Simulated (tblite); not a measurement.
**Geometry relaxation of C₂H₉N₂OSi**

The run: geometry relaxation of C₂H₉N₂OSi, multiplicity 2. Method and program: GFN2-xTB geometry optimisation, gas phase (tblite 0.8.0).

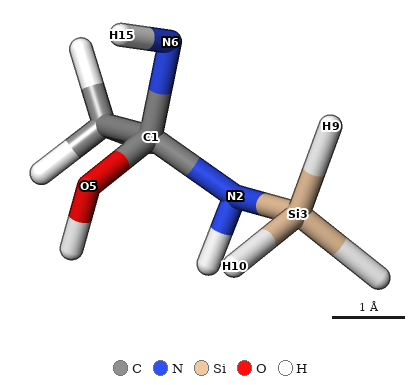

**Figure 1.** The structure as given in the input (stick view, seen at a tilt; atoms are numbered from 1 in the order of the input).

## The input
```
{"job": {"kind": "relax", "xc": "GFN2-xTB", "basis": "xTB"}, "charge": 0, "multiplicity": 2}
C     -0.561502     0.165738    -0.041671
N      0.599882    -0.553291    -0.530100
Si     2.151842     0.238461    -0.209246
C     -1.809095    -0.562113    -0.390476
O     -0.413785     0.219245     1.359682
N     -0.652790     1.555475    -0.548175
H      0.605941    -1.451509     0.021242
H      3.172690    -0.687101    -0.759440
H      2.258777     1.570909    -0.766011
H      2.318707     0.302145     1.265840
H     -1.678620    -1.305188    -1.183883
H     -2.163333    -1.097811     0.514673
H     -2.597172     0.140077    -0.753963
H     -0.420962    -0.712274     1.713860
H     -0.776274     2.146485     0.304440
```

The first line tells a small driver script what to run in tblite; the rest is the geometry in Å.

Hardware: 1 CPU thread, shared host.

Run as:
```bash
OMP_NUM_THREADS=1 python <driver script> task.json out
```

## The program's output
```
step      E/eV     max force
  0    -555.76083    2.651
  1    -556.01806    1.413
  2    -556.08814    0.880
  3    -556.12951    0.806
  4    -556.17740    0.535
  5    -556.20483    0.516
  6    -556.24710    0.610
  7    -556.28197    0.549
  8    -556.31350    0.407
  9    -556.33350    0.309
 10    -556.34660    0.301
 11    -556.35682    0.294
 12    -556.36261    0.216
 13    -556.36623    0.276
 14    -556.36938    0.152
 15    -556.37307    0.161
 16    -556.37523    0.138
 17    -556.37698    0.106
 18    -556.37839    0.097
 19    -556.38009    0.113
 20    -556.38175    0.127
 21    -556.38299    0.105
 22    -556.38393    0.116
 23    -556.38505    0.117
 24    -556.38680    0.156
 25    -556.38974    0.212
 26    -556.39369    0.197
 27    -556.39723    0.153
 28    -556.40029    0.156
 29    -556.40463    0.198
 30    -556.41111    0.335
 31    -556.41844    0.385
 32    -556.42356    0.485
 33    -556.43544    0.347
 34    -556.44349    0.239
 35    -556.44993    0.338
 36    -556.45741    0.270
 37    -556.46518    0.163
 38    -556.46649    0.256
 39    -556.47157    0.178
 40    -556.47445    0.140
 41    -556.48015    0.163
 42    -556.48314    0.177
 43    -556.48808    0.212
 44    -556.49181    0.151
 45    -556.49439    0.124
 46    -556.49573    0.084
 47    -556.49698    0.117
 48    -556.49843    0.109
 49    -556.50011    0.211
 50    -556.50171    0.086
 51    -556.50335    0.109
 52    -556.50504    0.118
 53    -556.50685    0.133
 54    -556.50989    0.175
 55    -556.51392    0.222
 56    -556.51956    0.265
 57    -556.52782    0.296
 58    -556.53983    0.323
 59    -556.55614    0.379
 60    -556.57411    0.850
 61    -556.57123    1.070
 62    -556.60736    0.512
 63    -556.62869    0.480
 64    -556.65197    0.267
 65    -556.65785    0.180
 66    -556.66717    0.256
 67    -556.67373    0.253
 68    -556.68446    0.267
 69    -556.69299    0.252
 70    -556.69770    0.161
 71    -556.70115    0.176
 72    -556.70438    0.151
 73    -556.70869    0.134
 74    -556.71327    0.207
 75    -556.71881    0.248
 76    -556.72566    0.239
 77    -556.73644    0.357
 78    -556.75689    0.513
 79    -556.77307    0.457
 80    -556.78443    0.724
 81    -556.80898    0.443
 82    -556.82670    0.359
 83    -556.84214    0.259
 84    -556.86224    0.222
 85    -556.86664    0.155
 86    -556.87032    0.155
 87    -556.87178    0.120
 88    -556.87358    0.108
 89    -556.87654    0.101
 90    -556.87755    0.104
 91    -556.87959    0.094
 92    -556.88105    0.117
 93    -556.88229    0.112
 94    -556.88292    0.066
 95    -556.88334    0.056
 96    -556.88372    0.051
 97    -556.88420    0.072
 98    -556.88476    0.076
 99    -556.88536    0.069
100    -556.88594    0.072
101    -556.88650    0.063
102    -556.88701    0.053
103    -556.88743    0.043
104    -556.88774    0.049
105    -556.88805    0.054
106    -556.88849    0.066
107    -556.88917    0.075
108    -556.89005    0.075
109    -556.89083    0.082
110    -556.89135    0.071
111    -556.89170    0.056
112    -556.89211    0.058
113    -556.89262    0.058
114    -556.89315    0.057
115    -556.89359    0.065
116    -556.89392    0.054
117    -556.89417    0.040
118    -556.89434    0.034
119    -556.89445    0.022
120    -556.89450    0.018
121    -556.89453    0.014
122    -556.89455    0.013
123    -556.89458    0.012
124    -556.89460    0.011
125    -556.89462    0.009
126    -556.89463    0.009
127    -556.89464    0.008
```

## Trajectory as extended XYZ (Å, eV, eV/Å), 7 of the 27 frames kept, from step=0 to step=127
```
15
Properties=species:S:1:pos:R:3:forces:R:3 step=0 energy=-555.76083
C    -0.5615    0.1657   -0.0417    1.2570   2.3330  -0.0870
N     0.5999   -0.5533   -0.5301    0.6910  -0.5180   0.4450
Si    2.1518    0.2385   -0.2092    0.0440  -0.4250   0.2210
C    -1.8091   -0.5621   -0.3905   -2.2570  -0.7500  -0.5960
O    -0.4138    0.2192    1.3597   -0.3540  -0.6710   0.9920
N    -0.6528    1.5555   -0.5482    0.2770  -1.9380   1.5360
H     0.6059   -1.4515    0.0212   -0.0700   0.8610  -1.0700
H     3.1727   -0.6871   -0.7594   -0.3700   0.1390   0.0970
H     2.2588    1.5709   -0.7660   -0.2270   0.0680  -0.1420
H     2.3187    0.3021    1.2658    0.1540   0.0660  -0.2470
H    -1.6786   -1.3052   -1.1839    0.2660   0.2520   0.0920
H    -2.1633   -1.0978    0.5147   -0.0710   0.3600  -0.5300
H    -2.5972    0.1401   -0.7540    0.4950  -0.4960   0.4560
H    -0.4210   -0.7123    1.7139    0.0260   1.1950  -0.3060
H    -0.7763    2.1465    0.3044    0.1400  -0.4770  -0.8610
15
Properties=species:S:1:pos:R:3:forces:R:3 step=20 energy=-556.38175
C    -0.5285    0.1729    0.0971   -0.0960  -0.0820   0.0160
N     0.6319   -0.5388   -0.3311    0.0220   0.0630  -0.0020
Si    2.1707    0.2245   -0.1490    0.0570   0.0470  -0.0260
C    -1.8195   -0.5767   -0.4183    0.0340   0.0350   0.0020
O    -0.5900    0.2654    1.5153   -0.0520   0.0310   0.0000
N    -0.5556    1.4210   -0.4951    0.0260  -0.0140   0.0170
H     0.5214   -1.5355   -0.3940    0.0280  -0.0570   0.0470
H     3.0840   -0.7353   -0.7663   -0.0010  -0.0250  -0.0060
H     2.0844    1.5168   -0.8198    0.0000  -0.0330  -0.0090
H     2.5471    0.4205    1.2622   -0.0100  -0.0180  -0.0150
H    -1.5642   -1.2071   -1.2634    0.0270   0.0510  -0.0090
H    -2.2250   -1.1656    0.4009    0.0220  -0.0090  -0.0370
H    -2.5511    0.1590   -0.7355   -0.0700  -0.0260   0.0300
H    -0.3701   -0.5859    1.9100    0.0060   0.0250  -0.0280
H    -0.8011    2.1341    0.1836    0.0050   0.0110   0.0200
15
Properties=species:S:1:pos:R:3:forces:R:3 step=45 energy=-556.49439
C    -0.6057    0.1655    0.2382    0.0420   0.0270  -0.0080
N     0.6098   -0.5867    0.1272    0.0020  -0.1200  -0.0330
Si    2.1326    0.1735   -0.2243    0.0130   0.0770  -0.0130
C    -1.7348   -0.5773   -0.5476    0.0050  -0.0180  -0.0070
O    -1.0158    0.2442    1.5932    0.0180  -0.0450   0.0370
N    -0.4397    1.3925   -0.3782    0.0090   0.0200   0.0380
H     0.4751   -1.5486   -0.1445   -0.0150   0.0580  -0.0010
H     2.9018   -0.9069   -0.8438    0.0190  -0.0350   0.0360
H     2.0798    1.3358   -1.0913   -0.0220   0.0160  -0.1070
H     2.7161    0.5538    1.0686   -0.0400  -0.0160   0.0510
H    -1.4674   -0.5942   -1.5996   -0.0430  -0.0450   0.0360
H    -1.8382   -1.5808   -0.1399    0.0560   0.0120  -0.0400
H    -2.6656   -0.0404   -0.4035   -0.0220   0.0570  -0.0220
H    -0.3637   -0.2188    2.1304   -0.0370   0.0430   0.0120
H    -0.7499    2.1577    0.2118    0.0160  -0.0310   0.0230
15
Properties=species:S:1:pos:R:3:forces:R:3 step=65 energy=-556.65785
C    -0.5741    0.0711    0.2923   -0.0340  -0.1010   0.0780
N     0.6012   -0.7210    0.0764    0.0630  -0.1620   0.0480
Si    2.0284    0.1921   -0.2979   -0.0390   0.0100  -0.0700
C    -1.7014   -0.5108   -0.6035    0.0230   0.0340  -0.0030
O    -1.0570   -0.0868    1.6095    0.0960   0.0780   0.0850
N    -0.2140    1.3689   -0.0552   -0.0830  -0.0900  -0.1070
H     0.4244   -1.6062   -0.3738    0.1040   0.0340   0.1100
H     3.0254   -0.8903   -0.4147   -0.0430   0.0900   0.0940
H     1.9837    0.8971   -1.5693    0.0240   0.1000  -0.0160
H     2.2638    1.0264    0.8863   -0.0180  -0.0260  -0.1030
H    -1.4043   -0.4483   -1.6456   -0.0690   0.0740   0.0230
H    -1.8197   -1.5507   -0.2968   -0.0940   0.1300  -0.0640
H    -2.6217    0.0356   -0.4190    0.0520   0.0000  -0.0590
H    -0.3333    0.1237    2.2140   -0.0700  -0.0410  -0.0140
H    -0.5673    2.0683    0.5941    0.0880  -0.1290  -0.0010
15
Properties=species:S:1:pos:R:3:forces:R:3 step=85 energy=-556.86664
C    -0.5482   -0.0793    0.3050   -0.0350  -0.0330   0.0000
N     0.6224   -0.8896    0.2097    0.0770   0.1350   0.0020
Si    1.7604    0.3667   -0.3261   -0.0700  -0.0040  -0.0070
C    -1.7069   -0.4576   -0.6283   -0.0570  -0.0540  -0.0160
O    -1.0816   -0.1008    1.6025   -0.0580   0.1150  -0.0330
N     0.0299    1.1591   -0.0962   -0.0310   0.0460   0.1430
H     0.5246   -1.8124   -0.1798    0.0060   0.0220  -0.0310
H     2.9675   -0.5490   -0.2682   -0.1000   0.0540  -0.0580
H     1.8051    0.8728   -1.7004    0.0400  -0.0890   0.0370
H     2.1935    1.1874    0.8393   -0.0300  -0.0490  -0.0180
H    -1.4284   -0.3204   -1.6705    0.0420   0.0390   0.1230
H    -1.9860   -1.4923   -0.4476    0.0560  -0.0370   0.0160
H    -2.5529    0.1746   -0.3700    0.0350   0.0240  -0.1080
H    -0.3564   -0.0412    2.2351    0.0680  -0.0330  -0.0190
H    -0.2087    1.9514    0.4922    0.0570  -0.1360  -0.0320
15
Properties=species:S:1:pos:R:3:forces:R:3 step=110 energy=-556.89135
C    -0.5628   -0.0500    0.3418   -0.0140  -0.0010   0.0050
N     0.6090   -0.8621    0.2682    0.0200   0.0380   0.0090
Si    1.7206    0.3810   -0.3522   -0.0180  -0.0300  -0.0140
C    -1.6609   -0.4663   -0.6436   -0.0050   0.0190   0.0070
O    -1.1250   -0.0478    1.6233   -0.0380  -0.0080  -0.0170
N     0.0221    1.1888   -0.0530   -0.0160  -0.0010   0.0160
H     0.4891   -1.7840   -0.1199    0.0700   0.0060  -0.0130
H     2.9077   -0.5520   -0.3805   -0.0070  -0.0200   0.0010
H     1.7163    0.8374   -1.7438   -0.0220  -0.0120   0.0070
H     2.2268    1.1676    0.7999    0.0060   0.0020   0.0100
H    -1.2862   -0.3587   -1.6560    0.0000  -0.0190  -0.0150
H    -1.9305   -1.4998   -0.4406   -0.0210   0.0090  -0.0190
H    -2.5295    0.1692   -0.5000    0.0180   0.0060   0.0090
H    -0.4049   -0.1024    2.2623    0.0230   0.0050   0.0190
H    -0.1574    1.9484    0.5909    0.0020   0.0060  -0.0050
15
Properties=species:S:1:pos:R:3:forces:R:3 step=127 energy=-556.89464
C    -0.5625   -0.0553    0.3541   -0.0010  -0.0060   0.0020
N     0.6178   -0.8567    0.2901    0.0060   0.0050  -0.0020
Si    1.7119    0.3839   -0.3600   -0.0060  -0.0010  -0.0030
C    -1.6448   -0.4598   -0.6539    0.0000   0.0040   0.0040
O    -1.1466   -0.0698    1.6250    0.0030   0.0020  -0.0050
N     0.0185    1.1905   -0.0248    0.0030  -0.0030   0.0040
H     0.5192   -1.7813   -0.0976   -0.0010  -0.0010   0.0010
H     2.8959   -0.5537   -0.4047    0.0040  -0.0010  -0.0020
H     1.6550    0.8070   -1.7602    0.0020   0.0030   0.0000
H     2.2497    1.1919    0.7622   -0.0010  -0.0020   0.0020
H    -1.2424   -0.3850   -1.6590    0.0040  -0.0010   0.0050
H    -1.9553   -1.4795   -0.4411   -0.0070   0.0030  -0.0020
H    -2.4931    0.2082   -0.5425   -0.0020  -0.0040  -0.0050
H    -0.4362   -0.1115    2.2768    0.0000   0.0030   0.0030
H    -0.1529    1.9404    0.6323   -0.0030   0.0000  -0.0010
```

## Summary

```json
{"quantity": "outcome", "value": "converged"}
{"quantity": "total energy", "value": "−556.8946 eV"}
{"quantity": "wall time", "value": "3.7 s"}
{"quantity": "peak memory", "value": "0.17 GiB"}
```

Hardware: one thread of Arm Neoverse V1. The machine was shared with other jobs.
